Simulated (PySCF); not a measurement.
# C5H2N5SV (-2): ligand-field states, spin distribution

Wanted: ligand-field states, spin distribution for C5H2N5SV (-2) (`N#[C][V-2](<-[SH2])([C]#N)([C]#N)([C]#N)[C]#N`).

Programs: PySCF 2.14.0, with routines of our own; each step states its level. All values are computed. Atoms count from 0.

## 1. The system as given

14 atoms, charge -2, states of the metal's open shell are computed; geometry from: GFN1-xTB.

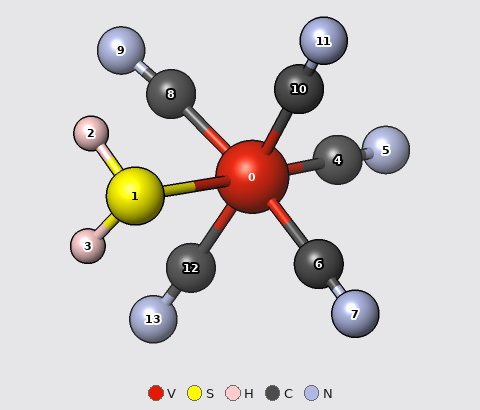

The starting geometry (vanadium red, sulfur yellow, hydrogen pink, carbon dark grey, nitrogen light blue); sticks join atoms by distance alone.

## 2. Ligand-field states: state-averaged CASSCF in acetonitrile

The job: settings as JSON, then the geometry in Å.

```
{"job": {"kind": "lf", "basis": {"metal": "x2c-TZVPall", "ligand": "x2c-SVPall"}, "nevpt": true, "tol": 5, "solvent": "acetonitrile"}, "charge": -2, "metal": "V", "open_shell": "d2"}
V      0.000000     0.000000     0.000000
S     -0.071734    -0.007465     2.768271
H     -1.354216     0.246206     2.905203
H     -0.242429    -1.296030     2.962517
C      0.000669     0.017751    -2.054982
N      0.001198     0.035992    -3.211958
C      2.069802    -0.023238     0.137384
N      3.225283    -0.062100     0.210353
C     -2.069948    -0.019287     0.192209
N     -3.207007    -0.052426     0.413507
C      0.003559     2.068567     0.170709
N      0.008717     3.219568     0.300908
C      0.007558    -2.067644     0.194342
N      0.023241    -3.207650     0.400708
```

Method: state-averaged CASSCF of the metal d shell, SC-NEVPT2 on the averaged canonical orbitals, state-interaction spin-orbit coupling.

The run is started by

```console
$ OMP_NUM_THREADS=1 python lf_run.py task.json out
```

The driver reads the jobs from task.json and runs them one after another.

The program printed:

```text
basis functions 216, electrons 108, active (2e, 5o)
stage 1: DIIS on the effective Fock matrix, level shift 0.30
cycle   1  E = -1808.1701546126  dE = -1.808e+03  max|g| = 5.533e-01
cycle   2  E = -1806.9089700095  dE =  1.261e+00  max|g| = 1.982e+00
cycle   3  E = -1807.4546152977  dE = -5.456e-01  max|g| = 1.221e+00
cycle   4  E = -1809.2307297879  dE = -1.776e+00  max|g| = 2.401e-01
cycle   5  E = -1809.4110869459  dE = -1.804e-01  max|g| = 9.133e-02
cycle   6  E = -1809.4344578758  dE = -2.337e-02  max|g| = 2.080e-02
cycle   7  E = -1809.4406657309  dE = -6.208e-03  max|g| = 1.327e-02
cycle   8  E = -1809.4417561258  dE = -1.090e-03  max|g| = 1.354e-02
cycle   9  E = -1809.4420548669  dE = -2.987e-04  max|g| = 6.581e-03
cycle  10  E = -1809.4421466014  dE = -9.173e-05  max|g| = 3.651e-03
[... 6 cycles left out ...]
cycle  17  E = -1809.4421817246  dE = -7.724e-07  max|g| = 2.662e-03
cycle  18  E = -1809.4421819688  dE = -2.442e-07  max|g| = 2.650e-03
cycle  19  E = -1809.4421823427  dE = -3.738e-07  max|g| = 2.520e-03
cycle  20  E = -1809.4421829367  dE = -5.940e-07  max|g| = 2.234e-03
cycle  21  E = -1809.4421829937  dE = -5.694e-08  max|g| = 2.207e-03
cycle  22  E = -1809.4421828750  dE =  1.187e-07  max|g| = 2.259e-03
cycle  23  E = -1809.4421830470  dE = -1.720e-07  max|g| = 2.165e-03
cycle  24  E = -1809.4421831542  dE = -1.072e-07  max|g| = 2.081e-03
cycle  25  E = -1809.4421833531  dE = -1.989e-07  max|g| = 2.005e-03
cycle  26  E = -1809.4421836229  dE = -2.698e-07  max|g| = 1.841e-03
stage 2: quasi-Newton rotations from the point of smallest gradient
cycle  28  E = -1809.4421852296  dE = -1.607e-06  max|g| = 4.464e-04
cycle  29  E = -1809.4421854287  dE = -1.991e-07  max|g| = 1.137e-04
cycle  30  E = -1809.4421854554  dE = -2.672e-08  max|g| = 6.923e-05
cycle  31  E = -1809.4421854641  dE = -8.695e-09  max|g| = 2.306e-05
cycle  32  E = -1809.4421854661  dE = -2.002e-09  max|g| = 1.060e-05
cycle  33  E = -1809.4421854668  dE = -6.351e-10  max|g| = 2.931e-06
converged average energy = -1809.4421854668

 mult deg   label        CASSCF/cm-1   NEVPT2/cm-1
   3   1   3T1g                0.0           0.0
   3   1   3T1g              434.9         284.8
   3   1   3T1g              509.3         384.1
   1   1   1T2g            12206.8       10209.2
   1   1   1Eg             12610.9       10439.5
   1   1   1T2g            12991.5       10632.2
   1   1   1T2g            13073.9       10743.7
   1   1   1Eg             13482.8       10965.5
   3   1   3T2g            15891.2       18638.3
   3   1   3T2g            20483.5       23194.0
   1   1   1A1g            27541.3       23271.6
   3   1   3T2g            20596.6       23302.8
   1   1   1T2g            29197.2       29766.6
   1   1   1T1g            30737.9       31352.3
   1   1   1T1g            30809.2       31450.5
   3   1   3T1g            31227.7       32889.7
   3   1   3T1g            31317.5       32991.8
   3   1   3T1g            37248.4       38458.6
   1   1   1T2g            39732.1       41755.2
   1   1   1T2g            39803.4       41852.0
   1   1   1T1g            42691.3       44331.7
   3   1   3A2g            42474.9       49463.9
   1   1   1Eg             51632.8       53750.5
   1   1   1Eg             55809.9       60488.9
   1   1   1A1g            77220.4       78680.8

spin-orbit levels / cm-1
      0.00  x1  3T1g 0.89 3T1g 0.07 3T1g 0.04
     16.40  x1  3T1g 0.89 3T1g 0.11
     25.57  x1  3T1g 0.93 3T1g 0.07
    275.59  x1  3T1g 0.71 3T1g 0.29
    282.50  x1  3T1g 0.64 3T1g 0.35
    385.32  x1  3T1g 0.89 3T1g 0.11
    475.49  x1  3T1g 0.93 3T1g 0.07
    507.75  x1  3T1g 0.71 3T1g 0.29
    558.88  x1  3T1g 0.61 3T1g 0.29 3T1g 0.10
  10266.04  x1  1T2g 1.00
  10500.88  x1  1Eg 1.00
  10689.71  x1  1T2g 1.00
  10801.20  x1  1T2g 1.00
  11026.74  x1  1Eg 1.00
  18700.45  x1  3T2g 1.00
  18702.03  x1  3T2g 1.00
  18702.06  x1  3T2g 1.00
  23240.62  x1  3T2g 0.82 1A1g 0.15 3T2g 0.03
  23255.40  x1  3T2g 0.99
  23255.99  x1  3T2g 1.00
  23327.30  x1  1A1g 0.56 3T2g 0.27 3T2g 0.18
  23364.81  x1  3T2g 1.00
  23366.98  x1  3T2g 0.99
  23385.80  x1  3T2g 0.70 1A1g 0.30
  29825.71  x1  1T2g 1.00
  31413.56  x1  1T1g 1.00
  31511.72  x1  1T1g 1.00
  32951.02  x1  3T1g 1.00
  32951.49  x1  3T1g 1.00
  32952.47  x1  3T1g 1.00
```

Wall time 36 s (1 thread of Arm Neoverse V1, shared host); peak memory 0.61 GiB.

Warnings kept with the result: strongly covalent, metal-shell active space is small for this complex.

Key values:

```
             quantity     value
spin-orbit constant ζ  177 cm⁻¹
```

Powder susceptibility:

```
T (K)  χT (cm³ K/mol)  μ(eff)
    2           0.060    0.69
    5           0.150    1.09
   10           0.287    1.52
   20           0.437    1.87
   30           0.500    2.00
   50           0.564    2.12
   75           0.614    2.22
  100           0.658    2.29
  150           0.741    2.43
  200           0.820    2.56
  250           0.890    2.67
  300           0.950    2.76
```

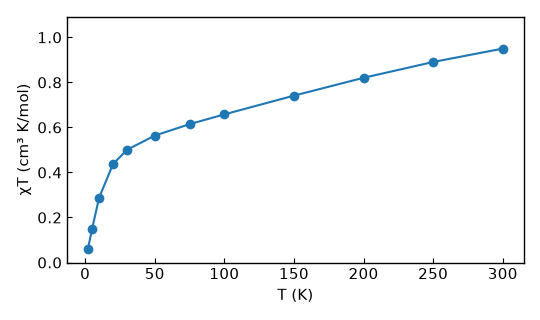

χT against temperature.

## 3. Spin distribution: unrestricted DFT, spin states

Settings changed since step 2:

```diff
@@ -1,2 +1,2 @@
-{"job": {"kind": "lf", "basis": {"metal": "x2c-TZVPall", "ligand": "x2c-SVPall"}, "nevpt": true, "tol": 5, "solvent": "acetonitrile"}, "charge": -2, "metal": "V", "open_shell": "d2"}
+{"job": {"kind": "spin", "xc": "OPBE"}, "charge": -2, "metal": "V", "open_shell": "d2"}
 V      0.000000     0.000000     0.000000
```

Method: unrestricted DFT energies of the spin multiplicities at one geometry, beside CASSCF and NEVPT2 of the metal shell.

The program printed:

```text
multiplicity 3
final grid: 146784 points
cycle   1  E = -1813.5308792174  dE =  2.487e-01  |g| = 1.036e+00  |ddm| = 1.133e+00
cycle   2  E = -1810.3854168001  dE =  3.145e+00  |g| = 2.448e+00  |ddm| = 2.876e+00
cycle   3  E = -1813.7539671760  dE = -3.369e+00  |g| = 5.864e-01  |ddm| = 2.717e+00
cycle   4  E = -1813.7334341278  dE =  2.053e-02  |g| = 6.774e-01  |ddm| = 7.348e-01
cycle   5  E = -1813.9117211928  dE = -1.783e-01  |g| = 5.403e-02  |ddm| = 4.318e-01
cycle   6  E = -1813.9129178274  dE = -1.197e-03  |g| = 2.627e-02  |ddm| = 1.552e-01
cycle   7  E = -1813.9132173020  dE = -2.995e-04  |g| = 1.414e-02  |ddm| = 7.830e-02
cycle   8  E = -1813.9132954874  dE = -7.819e-05  |g| = 6.325e-03  |ddm| = 1.547e-02
cycle   9  E = -1813.9133139430  dE = -1.846e-05  |g| = 1.563e-03  |ddm| = 6.085e-03
cycle  10  E = -1813.9133161027  dE = -2.160e-06  |g| = 1.454e-03  |ddm| = 8.246e-03
cycle  11  E = -1813.9133177283  dE = -1.626e-06  |g| = 1.397e-03  |ddm| = 6.768e-03
cycle  12  E = -1813.9133186782  dE = -9.499e-07  |g| = 1.245e-03  |ddm| = 3.614e-03
cycle  13  E = -1813.9133197679  dE = -1.090e-06  |g| = 1.192e-03  |ddm| = 5.067e-03
cycle  14  E = -1813.9133217238  dE = -1.956e-06  |g| = 1.230e-03  |ddm| = 9.953e-03
cycle  15  E = -1813.9133228606  dE = -1.137e-06  |g| = 1.027e-03  |ddm| = 4.830e-03
cycle  16  E = -1813.9133259247  dE = -3.064e-06  |g| = 1.275e-03  |ddm| = 1.789e-02
cycle  17  E = -1813.9133308577  dE = -4.933e-06  |g| = 1.012e-03  |ddm| = 2.807e-02
cycle  18  E = -1813.9133342733  dE = -3.416e-06  |g| = 1.165e-03  |ddm| = 2.564e-02
cycle  19  E = -1813.9133320723  dE =  2.201e-06  |g| = 1.086e-03  |ddm| = 1.736e-02
cycle  20  E = -1813.9133310305  dE =  1.042e-06  |g| = 9.983e-04  |ddm| = 7.528e-03
cycle  21  E = -1813.9133340348  dE = -3.004e-06  |g| = 8.781e-04  |ddm| = 1.945e-02
cycle  22  E = -1813.9133337934  dE =  2.414e-07  |g| = 9.295e-04  |ddm| = 3.449e-03
converged SCF energy = -1813.9133337934
multiplicity 1
final grid: 146784 points
cycle   1  E = -1813.4111543522  dE =  2.911e-01  |g| = 1.127e+00  |ddm| = 1.640e+00
cycle   2  E = -1810.1756868791  dE =  3.235e+00  |g| = 2.509e+00  |ddm| = 3.095e+00
cycle   3  E = -1813.6119808242  dE = -3.436e+00  |g| = 7.432e-01  |ddm| = 2.945e+00
cycle   4  E = -1813.7128661295  dE = -1.009e-01  |g| = 6.065e-01  |ddm| = 1.421e+00
cycle   5  E = -1813.8449642641  dE = -1.321e-01  |g| = 1.913e-01  |ddm| = 1.275e+00
cycle   6  E = -1813.8547737206  dE = -9.809e-03  |g| = 1.438e-01  |ddm| = 1.224e+00
cycle   7  E = -1813.8516516970  dE =  3.122e-03  |g| = 1.601e-01  |ddm| = 1.207e+00
cycle   8  E = -1813.8585842224  dE = -6.933e-03  |g| = 1.142e-01  |ddm| = 1.751e-01
cycle   9  E = -1813.8565086912  dE =  2.076e-03  |g| = 1.167e-01  |ddm| = 7.977e-01
cycle  10  E = -1813.8529999028  dE =  3.509e-03  |g| = 1.381e-01  |ddm| = 1.203e+00
cycle  11  E = -1813.8553523008  dE = -2.352e-03  |g| = 1.355e-01  |ddm| = 1.198e+00
cycle  12  E = -1813.8535913331  dE =  1.761e-03  |g| = 1.318e-01  |ddm| = 1.169e+00
cycle  13  E = -1813.8543812848  dE = -7.900e-04  |g| = 1.248e-01  |ddm| = 5.401e-02
cycle  14  E = -1813.8564068558  dE = -2.026e-03  |g| = 1.216e-01  |ddm| = 1.129e+00
cycle  15  E = -1813.8576883530  dE = -1.281e-03  |g| = 1.150e-01  |ddm| = 7.711e-01
cycle  16  E = -1813.8573434382  dE =  3.449e-04  |g| = 1.193e-01  |ddm| = 1.156e+00
cycle  17  E = -1813.8571752597  dE =  1.682e-04  |g| = 1.263e-01  |ddm| = 1.200e+00
cycle  18  E = -1813.8529291302  dE =  4.246e-03  |g| = 1.431e-01  |ddm| = 8.886e-01
cycle  19  E = -1813.8581116208  dE = -5.182e-03  |g| = 1.125e-01  |ddm| = 5.213e-01
cycle  20  E = -1813.8638977559  dE = -5.786e-03  |g| = 1.084e-01  |ddm| = 1.114e+00
cycle  21  E = -1813.8915579726  dE = -2.766e-02  |g| = 7.236e-02  |ddm| = 6.045e-01
cycle  22  E = -1813.8870480837  dE =  4.510e-03  |g| = 1.078e-01  |ddm| = 5.402e-01
cycle  23  E = -1813.8903028549  dE = -3.255e-03  |g| = 8.149e-02  |ddm| = 4.686e-01
cycle  24  E = -1813.8607078673  dE =  2.959e-02  |g| = 1.519e-01  |ddm| = 1.026e+00
cycle  25  E = -1813.8926869215  dE = -3.198e-02  |g| = 6.957e-02  |ddm| = 1.030e+00
cycle  26  E = -1813.8936311761  dE = -9.443e-04  |g| = 5.410e-02  |ddm| = 5.042e-02
cycle  27  E = -1813.8930846514  dE =  5.465e-04  |g| = 6.479e-02  |ddm| = 1.979e-01
cycle  28  E = -1813.8943322463  dE = -1.248e-03  |g| = 4.180e-02  |ddm| = 1.086e-01
cycle  29  E = -1813.8951382073  dE = -8.060e-04  |g| = 2.371e-02  |ddm| = 7.107e-02
cycle  30  E = -1813.8953479197  dE = -2.097e-04  |g| = 1.540e-02  |ddm| = 2.665e-02
cycle  31  E = -1813.8954358194  dE = -8.790e-05  |g| = 1.212e-02  |ddm| = 3.018e-02
cycle  32  E = -1813.8955091563  dE = -7.334e-05  |g| = 6.182e-03  |ddm| = 2.346e-02
cycle  33  E = -1813.8955402325  dE = -3.108e-05  |g| = 7.852e-03  |ddm| = 4.031e-02
cycle  34  E = -1813.8955512177  dE = -1.099e-05  |g| = 7.083e-03  |ddm| = 6.580e-03
cycle  35  E = -1813.8955756169  dE = -2.440e-05  |g| = 5.159e-03  |ddm| = 2.152e-02
cycle  36  E = -1813.8955917933  dE = -1.618e-05  |g| = 3.935e-03  |ddm| = 1.575e-02
cycle  37  E = -1813.8955983156  dE = -6.522e-06  |g| = 3.742e-03  |ddm| = 1.346e-02
cycle  38  E = -1813.8956134665  dE = -1.515e-05  |g| = 3.010e-03  |ddm| = 2.637e-02
cycle  39  E = -1813.8956211403  dE = -7.674e-06  |g| = 1.632e-03  |ddm| = 1.333e-02
cycle  40  E = -1813.8956256687  dE = -4.528e-06  |g| = 1.308e-03  |ddm| = 1.721e-02
SCF not converged, last energy = -1813.8956256687
restart with level shift 0.25
final grid: 146784 points
cycle   1  E = -1813.8165536561  dE = -1.143e-01  |g| = 2.831e-01  |ddm| = 7.300e-01
cycle   2  E = -1813.7487286775  dE =  6.782e-02  |g| = 5.669e-01  |ddm| = 6.263e-01
cycle   3  E = -1813.8457104807  dE = -9.698e-02  |g| = 2.140e-01  |ddm| = 2.570e-01
cycle   4  E = -1813.8644906595  dE = -1.878e-02  |g| = 5.141e-02  |ddm| = 1.160e-01
cycle   5  E = -1813.8657840237  dE = -1.293e-03  |g| = 2.169e-02  |ddm| = 4.381e-02
cycle   6  E = -1813.8660808899  dE = -2.969e-04  |g| = 6.302e-03  |ddm| = 1.982e-02
cycle   7  E = -1813.8661395672  dE = -5.868e-05  |g| = 2.246e-03  |ddm| = 8.565e-03
cycle   8  E = -1813.8661550386  dE = -1.547e-05  |g| = 1.477e-03  |ddm| = 5.485e-03
cycle   9  E = -1813.8661608525  dE = -5.814e-06  |g| = 1.527e-03  |ddm| = 3.392e-03
cycle  10  E = -1813.8661639965  dE = -3.144e-06  |g| = 1.346e-03  |ddm| = 2.257e-03
cycle  11  E = -1813.8661659732  dE = -1.977e-06  |g| = 1.066e-03  |ddm| = 1.672e-03
cycle  12  E = -1813.8661675538  dE = -1.581e-06  |g| = 7.871e-04  |ddm| = 1.473e-03
cycle  13  E = -1813.8661687218  dE = -1.168e-06  |g| = 4.739e-04  |ddm| = 1.269e-03
cycle  14  E = -1813.8661697077  dE = -9.860e-07  |g| = 3.674e-04  |ddm| = 1.200e-03
level shift removed, Fock matrix diagonalised once more
converged SCF energy = -1813.8661697077
```

It took 3.1 min on 1 thread of Arm Neoverse V1, shared host; peak memory 1.1 GiB.

## 4. Ligand-field states: state-averaged CASSCF (x2c False) in acetonitrile

Settings changed since step 3:

```diff
@@ -1,2 +1,2 @@
-{"job": {"kind": "spin", "xc": "OPBE"}, "charge": -2, "metal": "V", "open_shell": "d2"}
+{"job": {"kind": "lf", "basis": {"metal": "x2c-TZVPall", "ligand": "x2c-SVPall"}, "nevpt": true, "tol": 5, "solvent": "acetonitrile", "x2c": false}, "charge": -2, "metal": "V", "open_shell": "d2"}
 V      0.000000     0.000000     0.000000
```

Level: state-averaged CASSCF of the metal d shell, SC-NEVPT2 on the averaged canonical orbitals, state-interaction spin-orbit coupling.

The program printed:

```text
basis functions 216, electrons 108, active (2e, 5o)
stage 1: DIIS on the effective Fock matrix, level shift 0.30
cycle   1  E = -1799.9880724076  dE = -1.800e+03  max|g| = 5.392e-01
cycle   2  E = -1798.4175871833  dE =  1.570e+00  max|g| = 2.279e+00
cycle   3  E = -1799.4070283212  dE = -9.894e-01  max|g| = 1.361e+00
cycle   4  E = -1801.0998698240  dE = -1.693e+00  max|g| = 1.754e-01
cycle   5  E = -1801.2576135099  dE = -1.577e-01  max|g| = 6.361e-02
cycle   6  E = -1801.2753792693  dE = -1.777e-02  max|g| = 2.135e-02
cycle   7  E = -1801.2796406330  dE = -4.261e-03  max|g| = 1.403e-02
cycle   8  E = -1801.2803311303  dE = -6.905e-04  max|g| = 8.657e-03
cycle   9  E = -1801.2805275931  dE = -1.965e-04  max|g| = 3.647e-03
cycle  10  E = -1801.2805720048  dE = -4.441e-05  max|g| = 2.416e-03
cycle  11  E = -1801.2805842960  dE = -1.229e-05  max|g| = 1.588e-03
...
cycle  29  E = -1801.2805930543  dE =  1.361e-08  max|g| = 2.693e-04
cycle  30  E = -1801.2805930285  dE =  2.588e-08  max|g| = 3.347e-04
cycle  31  E = -1801.2805929924  dE =  3.602e-08  max|g| = 4.012e-04
cycle  32  E = -1801.2805929133  dE =  7.914e-08  max|g| = 5.274e-04
cycle  33  E = -1801.2805927662  dE =  1.471e-07  max|g| = 6.792e-04
cycle  34  E = -1801.2805925053  dE =  2.609e-07  max|g| = 8.725e-04
cycle  35  E = -1801.2805920322  dE =  4.732e-07  max|g| = 1.130e-03
stage 2: quasi-Newton rotations from the point of smallest gradient
cycle  37  E = -1801.2805930982  dE = -1.618e-08  max|g| = 2.686e-05
cycle  38  E = -1801.2805931000  dE = -1.758e-09  max|g| = 1.007e-05
cycle  39  E = -1801.2805931002  dE = -2.087e-10  max|g| = 4.051e-06
converged average energy = -1801.2805931002

 mult deg   label        CASSCF/cm-1   NEVPT2/cm-1
   3   1   3T1g                0.0           0.0
   3   1   3T1g              439.8         299.4
   3   1   3T1g              513.1         396.8
   1   1   1T2g            12334.6       10325.3
   1   1   1Eg             12736.0       10544.3
   1   1   1T2g            13119.9       10758.4
   1   1   1T2g            13200.1       10867.0
   1   1   1Eg             13615.6       11088.3
   3   1   3T2g            15927.9       18750.0
   3   1   3T2g            20509.4       23299.6
   3   1   3T2g            20623.3       23409.9
   1   1   1A1g            27792.7       23541.0
   1   1   1T2g            29368.2       30000.0
   1   1   1T1g            30845.9       31533.2
   1   1   1T1g            30915.8       31628.6
   3   1   3T1g            31251.8       32913.2
   3   1   3T1g            31339.5       33011.5
   3   1   3T1g            37257.6       38486.3
   1   1   1T2g            39756.5       41824.5
   1   1   1T2g            39824.8       41917.9
   1   1   1T1g            42724.5       44419.6
   3   1   3A2g            42470.4       49576.6
   1   1   1Eg             51731.7       53983.0
   1   1   1Eg             55874.8       60646.4
   1   1   1A1g            77219.0       78725.7

spin-orbit levels / cm-1
      0.00  x1  3T1g 0.90 3T1g 0.07 3T1g 0.04
     16.96  x1  3T1g 0.89 3T1g 0.11
     25.68  x1  3T1g 0.93 3T1g 0.07
    288.05  x1  3T1g 0.71 3T1g 0.29
    294.79  x1  3T1g 0.64 3T1g 0.35
    400.22  x1  3T1g 0.89 3T1g 0.11
    488.92  x1  3T1g 0.93 3T1g 0.07
    523.33  x1  3T1g 0.71 3T1g 0.29
    575.05  x1  3T1g 0.61 3T1g 0.30 3T1g 0.09
  10382.41  x1  1T2g 1.00
  10606.13  x1  1Eg 1.00
  10816.21  x1  1T2g 1.00
  10924.76  x1  1T2g 1.00
  11150.03  x1  1Eg 1.00
  18812.73  x1  3T2g 1.00
  18814.38  x1  3T2g 1.00
  18814.42  x1  3T2g 1.00
  23356.61  x1  3T2g 0.96
  23361.78  x1  3T2g 0.99
  23362.14  x1  3T2g 1.00
  23468.05  x1  3T2g 0.94 1A1g 0.04
  23472.45  x1  3T2g 1.00
  23474.44  x1  3T2g 0.99
  23612.60  x1  1A1g 0.94 3T2g 0.05
  30059.32  x1  1T2g 1.00
  31594.81  x1  1T1g 1.00
  31690.15  x1  1T1g 1.00
  32974.84  x1  3T1g 0.99
  32975.69  x1  3T1g 1.00
  32976.44  x1  3T1g 0.99
```

Run time: 39 s. Hardware: 1 thread of Arm Neoverse V1, shared host; peak memory 0.93 GiB.

Warnings kept with the result: strongly covalent, metal-shell active space is small for this complex.

From this job:

```
             quantity     value
spin-orbit constant ζ  180 cm⁻¹
```

Powder susceptibility:

```
T (K)  χT (cm³ K/mol)  μ(eff)
    2           0.059    0.69
   20           0.439    1.87
  100           0.659    2.29
  300           0.944    2.75
```

[end of part 1 of 2]
